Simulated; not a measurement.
**SiNH$_{4}$ClO (charge +1): geometry relaxation (part 1 of 2)**

System: SiNH$_{4}$ClO, charge +1, multiplicity 2.
Method: HF/6-31G*, UHF.

The geometry was optimised with HF/6-31G*. Figures and captions count atoms from 1; the log counts them from 0 in places.

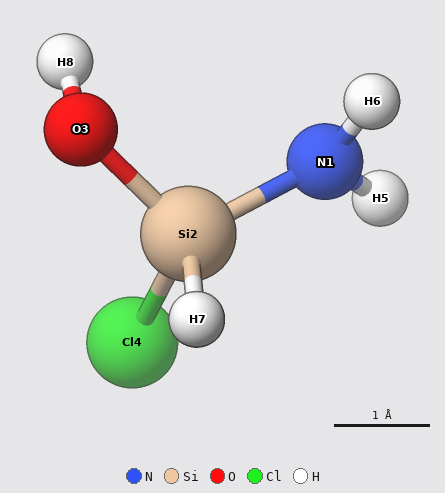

Figure 1. The structure as given in the input (ball-and-stick view, seen at a tilt; atoms are numbered from 1 in the order of the input). Bond lengths as drawn: Cl–Si 2.07 Å, H–N 1.00 Å, H–O 0.95 Å, H–Si 1.46 Å, N–Si 1.70 Å and O–Si 1.63 Å.

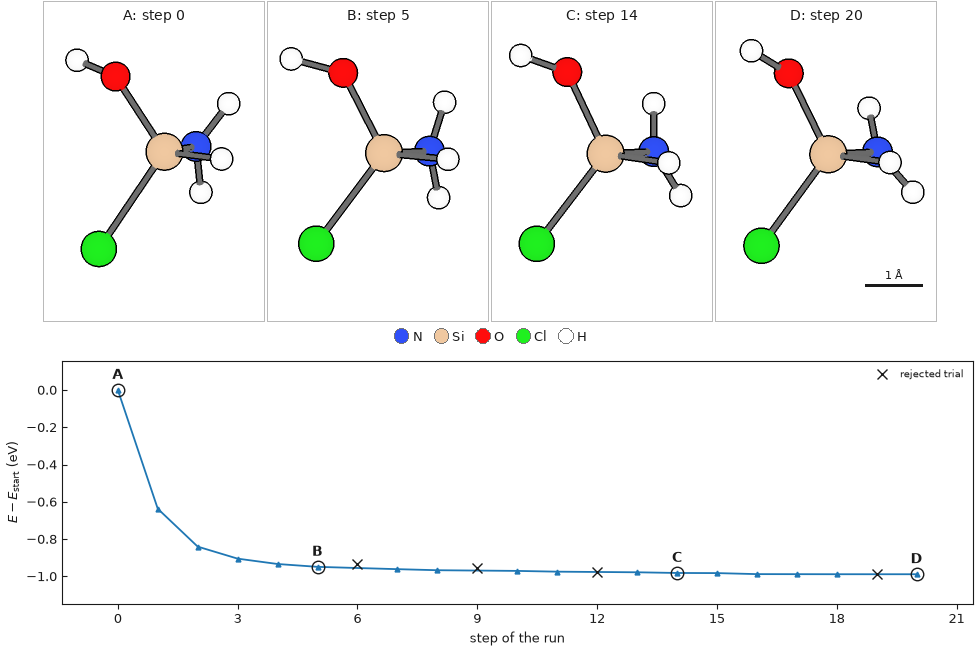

Figure 2. Frames of the relaxation (ball-and-stick view, seen at a tilt) above the curves, on which the letters mark them (the first geometry is step 0 here and step 1 in the log).

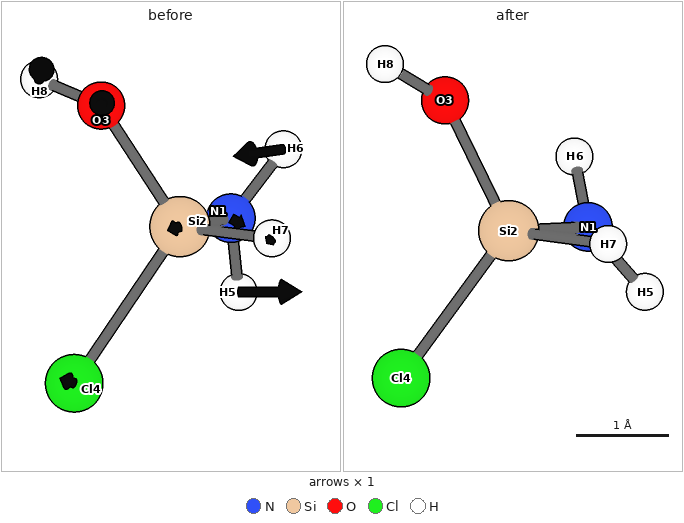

Figure 3. Before (left) and after (right) the relaxation, at one scale (ball-and-stick view, seen at a tilt). The black arrows give the displacements, at true length. The energy falls by 0.989 eV in 20 geometry steps. Largest force component: 5.9 eV/Å at the start, 0.0062 eV/Å at the end. The line search rejected the trial steps at points 6, 9, 12, 19 (counted from 0) and went back. H5 moves most after the best rigid fit: 0.73 Å. Largest moves by element: H 0.73 Å, O 0.48 Å, Cl 0.20 Å, N 0.19 Å, Si 0.17 Å. Among the contacts that change: N1–Si2 1.703 → 1.893 Å, Si2–Cl4 2.069 → 2.000 Å, Si2–O3 1.630 → 1.594 Å, N1–H5 0.997 → 1.012 Å. Among the angles that change: N1–Si2–O3 111.0° → 95.7°, N1–Si2–H7 117.2° → 103.8°, O3–Si2–H7 105.1° → 118.5°. (Atoms are counted from 1 in the order of the input.)

The input that produced these results follows, with the program's output.

Input file
```yaml
crystal:
  periodic: [false, false, false]
  atoms:
    - {symbol: N, position_ang: [-0.736708, 0.897525, -0.298837]}
    - {symbol: Si, position_ang: [0.533916, -0.221452, -0.115911]}
    - {symbol: O, position_ang: [0.537975, -0.862561, 1.382344]}
    - {symbol: Cl, position_ang: [0.185643, -1.658067, -1.563308]}
    - {symbol: H, position_ang: [-1.218760, 1.014712, -1.163746]}
    - {symbol: H, position_ang: [-0.822692, 1.694722, 0.295763]}
    - {symbol: H, position_ang: [1.892046, 0.271209, -0.322571]}
    - {symbol: H, position_ang: [-0.279319, -1.193188, 1.730366]}
basis:
  gaussian:
    orbitals: "6-31G*"
relax: {}
hamiltonian:
  xc: hf
total_charge: 1
magnetization:
  spin_polarized: true
  initial_magnetization: 1
```

Run as:
```bash
dft run job.yaml --threads 1 --pin off --max-ram 3480MiB --events-out events.jsonl --progress --plain --runs-dir runs
```

Output
```
The last accepted step is kept in runs//last_step.txt (removed where the run ends without a failure and the disk answers)
Functional definition: HF
  name "HF"
  exchange = exact_x
  correlation = 0
793 factors; integrals over basis functions are off by at most 5.0e-4 eV
mean field evaluation 1: about -23933.9851 eV, gradient 3.8e1 eV
mean field evaluation 2: about -23934.0431 eV, gradient 3.8e1 eV
mean field evaluation 4: about -23940.3167 eV, gradient 4.3e0 eV
mean field evaluation 8: about -23941.2763 eV, gradient 1.0e0 eV
mean field evaluation 16: about -23941.3071 eV, gradient 2.1e-5 eV
mean field evaluation 32: about -23939.7298 eV, gradient 3.5e-1 eV
mean field evaluation 64: about -23938.9600 eV, gradient 8.8e-1 eV
mean field -23941.30713405 eV, -879.8268091756 hartree, gradient 2.1e-5 eV, S^2 0.759424; 0 other end points of the search recorded, 0 dependent functions left out
the calculation of the forces begins
reference -23941.30713405 eV, -879.8268091756 hartree; 25, 24 occupied and 51, 52 virtual orbitals, 793 factors
relax step   1: F+E_penalty+E_count = -23941.30713405 eV  Δ(F+E_penalty+E_count) = +0.000e0 eV  max|allowed force component| = 5.855e0 eV/Å  Δτ_max = 0.0000 Å  (102 SCF iters, accepted)
these checks for a lower state are left out or cut short: starts, cluster_reference, orbital_swaps, neighbouring_geometries, increment
793 factors; integrals over basis functions are off by at most 4.9e-4 eV
mean field -23941.94448626 eV, -879.8502314374 hartree, gradient 3.4e-5 eV, S^2 0.759829; 0 other end points of the search recorded, 0 dependent functions left out
[... from here on the field's lines of each further geometry are left out, up to the last ...]
relax step   2: F+E_penalty+E_count = -23941.94448626 eV  Δ(F+E_penalty+E_count) = -6.374e-1 eV  max|allowed force component| = 2.379e0 eV/Å  Δτ_max = 0.1410 Å  (39 SCF iters, accepted)
relax step   3: F+E_penalty+E_count = -23942.14763294 eV  Δ(F+E_penalty+E_count) = -2.031e-1 eV  max|allowed force component| = 1.079e0 eV/Å  Δτ_max = 0.1304 Å  (39 SCF iters, accepted)
relax step   4: F+E_penalty+E_count = -23942.21215612 eV  Δ(F+E_penalty+E_count) = -6.452e-2 eV  max|allowed force component| = 6.320e-1 eV/Å  Δτ_max = 0.1279 Å  (39 SCF iters, accepted)
relax step   5: F+E_penalty+E_count = -23942.24088145 eV  Δ(F+E_penalty+E_count) = -2.873e-2 eV  max|allowed force component| = 3.246e-1 eV/Å  Δτ_max = 0.0724 Å  (42 SCF iters, accepted)
relax step   6: F+E_penalty+E_count = -23942.25615223 eV  Δ(F+E_penalty+E_count) = -1.527e-2 eV  max|allowed force component| = 3.430e-1 eV/Å  Δτ_max = 0.1833 Å  (39 SCF iters, accepted)
relax step   7: F+E_penalty+E_count = -23942.23903029 eV  Δ(F+E_penalty+E_count) = +1.712e-2 eV  max|allowed force component| = 4.737e-1 eV/Å  Δτ_max = 0.1245 Å  (41 SCF iters, rejected (line search))
relax step   8: F+E_penalty+E_count = -23942.26857901 eV  Δ(F+E_penalty+E_count) = -1.243e-2 eV  max|allowed force component| = 1.620e-1 eV/Å  Δτ_max = 0.0596 Å  (42 SCF iters, accepted)
relax step   9: F+E_penalty+E_count = -23942.27426544 eV  Δ(F+E_penalty+E_count) = -5.686e-3 eV  max|allowed force component| = 8.243e-2 eV/Å  Δτ_max = 0.1000 Å  (40 SCF iters, accepted)
relax step  10: F+E_penalty+E_count = -23942.26427212 eV  Δ(F+E_penalty+E_count) = +9.993e-3 eV  max|allowed force component| = 6.960e-1 eV/Å  Δτ_max = 0.1493 Å  (41 SCF iters, rejected (line search))
relax step  11: F+E_penalty+E_count = -23942.27792941 eV  Δ(F+E_penalty+E_count) = -3.664e-3 eV  max|allowed force component| = 9.977e-2 eV/Å  Δτ_max = 0.0490 Å  (42 SCF iters, accepted)
relax step  12: F+E_penalty+E_count = -23942.28200425 eV  Δ(F+E_penalty+E_count) = -4.075e-3 eV  max|allowed force component| = 2.142e-1 eV/Å  Δτ_max = 0.0615 Å  (39 SCF iters, accepted)
relax step  13: F+E_penalty+E_count = -23942.28190539 eV  Δ(F+E_penalty+E_count) = +9.885e-5 eV  max|allowed force component| = 6.060e-1 eV/Å  Δτ_max = 0.0787 Å  (41 SCF iters, rejected (line search))
relax step  14: F+E_penalty+E_count = -23942.28531918 eV  Δ(F+E_penalty+E_count) = -3.315e-3 eV  max|allowed force component| = 1.336e-1 eV/Å  Δτ_max = 0.0393 Å  (41 SCF iters, accepted)
relax step  15: F+E_penalty+E_count = -23942.28901111 eV  Δ(F+E_penalty+E_count) = -3.692e-3 eV  max|allowed force component| = 1.060e-1 eV/Å  Δτ_max = 0.0563 Å  (42 SCF iters, accepted)
relax step  16: F+E_penalty+E_count = -23942.28969096 eV  Δ(F+E_penalty+E_count) = -6.798e-4 eV  max|allowed force component| = 4.888e-1 eV/Å  Δτ_max = 0.0808 Å  (40 SCF iters, accepted)
relax step  17: F+E_penalty+E_count = -23942.29516193 eV  Δ(F+E_penalty+E_count) = -5.471e-3 eV  max|allowed force component| = 7.153e-2 eV/Å  Δτ_max = 0.0826 Å  (39 SCF iters, accepted)
relax step  18: F+E_penalty+E_count = -23942.29543335 eV  Δ(F+E_penalty+E_count) = -2.714e-4 eV  max|allowed force component| = 7.754e-2 eV/Å  Δτ_max = 0.0245 Å  (39 SCF iters, accepted)
relax step  19: F+E_penalty+E_count = -23942.29574417 eV  Δ(F+E_penalty+E_count) = -3.108e-4 eV  max|allowed force component| = 2.328e-2 eV/Å  Δτ_max = 0.0162 Å  (35 SCF iters, accepted)
relax step  20: F+E_penalty+E_count = -23942.29544667 eV  Δ(F+E_penalty+E_count) = +2.975e-4 eV  max|allowed force component| = 6.314e-2 eV/Å  Δτ_max = 0.0192 Å  (43 SCF iters, rejected (line search))
the calculation of the forces begins
reference -23942.29580328 eV, -879.8631420996 hartree; 25, 24 occupied and 51, 52 virtual orbitals, 793 factors
relax step  21: F+E_penalty+E_count = -23942.29580328 eV  Δ(F+E_penalty+E_count) = -5.911e-5 eV  max|allowed force component| = 6.160e-3 eV/Å  Δτ_max = 0.0045 Å  (34 SCF iters, accepted)
793 factors; integrals over basis functions are off by at most 4.5e-4 eV
mean field evaluation 224: about -23942.2888 eV, gradient 5.4e-1 eV
mean field -23942.29580328 eV, -879.8631420996 hartree, gradient 1.2e-5 eV, S^2 0.760151; 1 other end points of the search recorded, 0 dependent functions left out
the calculation of the forces begins
reference -23942.29580328 eV, -879.8631420996 hartree; 25, 24 occupied and 51, 52 virtual orbitals, 793 factors
Total energy: -23942.29580328 eV, -879.8631420996 hartree
Atom 0 at    -0.665868     1.038775    -0.417817 Å, force    -0.001875     0.001243     0.001576 eV/Å
Atom 1 at     0.534613    -0.396325    -0.131156 Å, force    -0.000607    -0.000519    -0.006160 eV/Å
Atom 2 at     0.116186    -0.653553     1.385376 Å, force    -0.000678     0.000342    -0.001637 eV/Å
Atom 3 at    -0.028180    -1.759560    -1.482060 Å, force    -0.001151    -0.001184     0.001207 eV/Å
Atom 4 at    -0.747560     1.581646    -1.267874 Å, force     0.000244     0.000166     0.000615 eV/Å
Atom 5 at    -1.318895     1.321814     0.303569 Å, force     0.000089     0.000348    -0.001437 eV/Å
Atom 6 at     1.834228     0.182469    -0.400741 Å, force     0.003101     0.001629     0.001914 eV/Å
Atom 7 at     0.367576    -1.372367     1.954802 Å, force     0.000877    -0.002024     0.003921 eV/Å
Dipole moment:    -0.184677     1.061163     0.274172 e Å
```

Trajectory as extended XYZ (Å, eV, eV/Å), 21 frames, from step=1 to step=21
```
8
Properties=species:S:1:pos:R:3:forces:R:3 step=1 energy=-23941.30713
N    -0.7367    0.8975   -0.2988   -1.6535   2.7156  -0.5311
Si    0.5339   -0.2215   -0.1159    4.4308  -5.8552   0.6272
O     0.5380   -0.8626    1.3823   -0.8658   1.1844  -1.0378
Cl    0.1856   -1.6581   -1.5633   -0.2283   0.9931   0.6394
H    -1.2188    1.0147   -1.1637   -0.7598  -0.0397  -0.7001
H    -0.8227    1.6947    0.2958   -0.4229   0.6005   0.7065
H     1.8920    0.2712   -0.3226   -0.5429   0.8464  -0.1509
H    -0.2793   -1.1932    1.7304    0.0424  -0.4451   0.4467
8
Properties=species:S:1:pos:R:3:forces:R:3 step=2 energy=-23941.94449
N    -0.6205    0.9345   -0.3696   -2.3052   2.0445  -0.1396
Si    0.6171   -0.3183   -0.1194    2.3795  -2.0027   0.9879
O     0.5092   -0.8117    1.4303   -0.9545   0.3305  -1.2426
Cl    0.0634   -1.6285   -1.5618    0.1883   0.1836   0.3445
H    -1.2500    0.9642   -1.1817    0.4401   0.0719   0.4367
H    -0.8313    1.6682    0.3179    0.1802  -0.3380  -0.4021
H     1.8931    0.3902   -0.2975   -0.4801  -0.2516  -0.1507
H    -0.2888   -1.2557    1.7259    0.5517  -0.0382   0.1658
8
Properties=species:S:1:pos:R:3:forces:R:3 step=3 energy=-23942.14763
N    -0.6725    0.9638   -0.3632   -0.7672   1.0791  -0.2517
Si    0.6312   -0.3486   -0.1040    0.8422  -0.5240   0.9596
O     0.4889   -0.7953    1.4470   -1.0774  -0.2810  -0.8710
Cl    0.0944   -1.6732   -1.5058    0.0336  -0.0663   0.0126
H    -1.2487    1.0426   -1.2076    0.2753  -0.0824   0.4545
H    -0.8331    1.7426    0.2833    0.0801  -0.4369  -0.2296
H     1.8709    0.3869   -0.3238   -0.2561  -0.1391  -0.0681
H    -0.2390   -1.3760    1.7181    0.8694   0.4506  -0.0064
8
Properties=species:S:1:pos:R:3:forces:R:3 step=4 energy=-23942.21216
N    -0.6731    0.9717   -0.3558    0.1100   0.2085  -0.2344
Si    0.6541   -0.3693   -0.1142    0.0974   0.3277  -0.6320
O     0.4043   -0.7101    1.4028   -0.0521  -0.2730   0.5758
Cl    0.1102   -1.7041   -1.5052    0.0860  -0.0289   0.0710
H    -1.2216    1.0713   -1.2008   -0.1194   0.1439   0.1017
H    -0.8539    1.6818    0.3464   -0.0940  -0.0690  -0.1088
H     1.8791    0.3621   -0.3462    0.0283  -0.0699  -0.0743
H    -0.2071   -1.3606    1.7170   -0.0562  -0.2394   0.3009
```

Cost: the run behind this (8 atoms in its input) took 1.9 min of wall time on one thread of Intel Xeon Platinum 8259CL (Skylake/Cascade Lake). The host was shared, and the program was a development build.
